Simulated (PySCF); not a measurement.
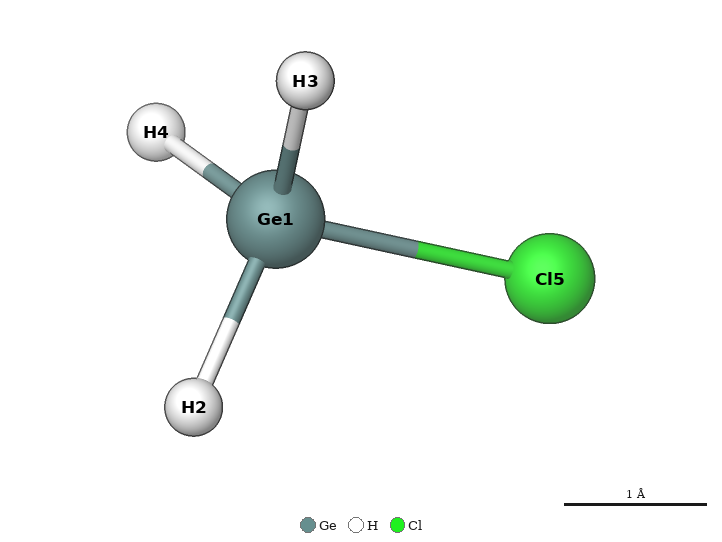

Atoms carry their numbers in the input. Computed geometry: PBE0-D4/def2-TZVP optimisation. No frequency run is at hand to confirm it as a minimum.

Give these bond angles: H2–Ge1–H3, H2–Ge1–Cl5.

| angle | degrees |
| --- | --- |
| H2–Ge1–H3 | 111.7 |
| H2–Ge1–Cl5 | 107.1 |

The PBE0-D4/def2-TZVP relaxation behind this (5 atoms in its input) needed 8.8 s (wall time) on 4 threads of Intel Xeon at 2.6 GHz. The host was shared with other jobs, which can slow a run.
